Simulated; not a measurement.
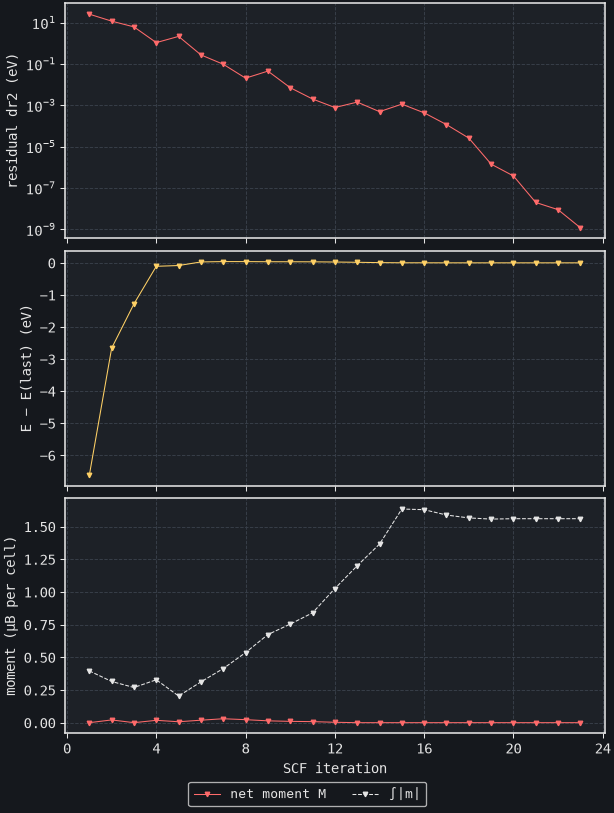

The plot shows the SCF iterations of a calculation: density residual dr2, Harris–Foulkes energy less its last value, magnetic moments. dr2 is the charge part; the magnetisation has a residual of its own.

Cd₇NaSi₈P₁₅ (defect cell, 31 atoms in the cell), run with an electronic-structure code.

```
crystal:
  lattice:
    - [11.289455, -0.000062, -0.000028]
    - [-0.000031, 5.644728, -0.000014]
    - [-0.000025, -0.000025, 10.500629]
  atoms:
    - { symbol: Cd, position: [0.996224, 0.020151, 0.003584] }
    - { symbol: Cd, position: [0.492836, 0.996245, 0.992224], spin: 0.286 }
    - { symbol: Cd, position: [0.987000, 0.509792, 0.255208] }
    - { symbol: Cd, position: [0.238871, 0.967923, 0.747077] }
    - { symbol: Cd, position: [0.745520, 0.009627, 0.748747] }
    - { symbol: Cd, position: [0.256585, 0.508997, 0.499456] }
    - { symbol: Cd, position: [0.759820, 0.498441, 0.506664] }
    - { symbol: Na, position: [0.501137, 0.510937, 0.261818], spin: 0.286 }
    - { symbol: Si, position: [0.984358, 0.995629, 0.498272] }
    - { symbol: Si, position: [0.490835, 0.021649, 0.506089] }
    - { symbol: Si, position: [0.257071, 0.989355, 0.258673] }
    - { symbol: Si, position: [0.757252, 0.005003, 0.247705], spin: 0.286 }
    - { symbol: Si, position: [0.259735, 0.552331, 0.987665] }
    - { symbol: Si, position: [0.759679, 0.517500, 0.997100], spin: 0.286 }
    - { symbol: Si, position: [0.002952, 0.494489, 0.760882] }
    - { symbol: Si, position: [0.492582, 0.524486, 0.760859] }
    - { symbol: P, position: [0.141745, 0.227991, 0.116678] }
    - { symbol: P, position: [0.111192, 0.215277, 0.628398] }
    - { symbol: P, position: [0.609609, 0.243033, 0.632319] }
    - { symbol: P, position: [0.341419, 0.744861, 0.111790], spin: 0.286 }
    - { symbol: P, position: [0.856201, 0.729117, 0.101657] }
    - { symbol: P, position: [0.385445, 0.222507, 0.379804], spin: 0.286 }
    - { symbol: P, position: [0.874922, 0.194737, 0.366701] }
    - { symbol: P, position: [0.129475, 0.786159, 0.368581] }
    - { symbol: P, position: [0.631321, 0.766150, 0.382332], spin: 0.286 }
    - { symbol: P, position: [0.128081, 0.723749, 0.866620] }
    - { symbol: P, position: [0.631398, 0.701220, 0.866051] }
    - { symbol: P, position: [0.408514, 0.747211, 0.614669] }
    - { symbol: P, position: [0.886552, 0.705633, 0.612696] }
    - { symbol: P, position: [0.359738, 0.296181, 0.879989] }
    - { symbol: P, position: [0.876337, 0.267278, 0.885571] }
  symmetry: { detect: false }
kpoints:
  mp_grid: { grid: [1, 1, 1], shift: [0.25, 0.25, 0.25] }
hamiltonian:
  xc: pbesol
total_charge: 2
magnetization:
  spin_polarized: true
scf:
  occupations: { method: fermi_dirac, width: 0.01 }
  max_iter: 90
  n_extra_bands: 60
output:
  forces: true
  eigenvalues: true
  stress: true
```

Command:
```bash
dft run in.yaml --threads 2 --pin off --max-ram 20900MiB --runs-dir r --events-out ev --progress --plain
```

Q: How did this run end?

A: Converged, in 23 iterations. The residual falls unevenly and jumps up by a factor of two or more 3 times on the way down. The program keeps the magnetisation out of the quasi-Newton mixer until iteration 8 and then restarts the mixer with it. From the first spectrum the program read the system as an insulator and chose the Resta preconditioner.

Q: Read the residual at the first and at the last step drawn.

A: It starts near 30 and ends near 10⁻⁹ eV.

Q: What happens to the magnetisation?

A: The net moment stays near 0.00 μB per cell. ∫|m| ends at 1.6 μB, so the local moments cancel.

Cost: the PBEsol single point behind this (31 atoms in its input) took 30 s on 2 threads of AMD EPYC 7R13. The host was shared with other jobs. The program was a development build.
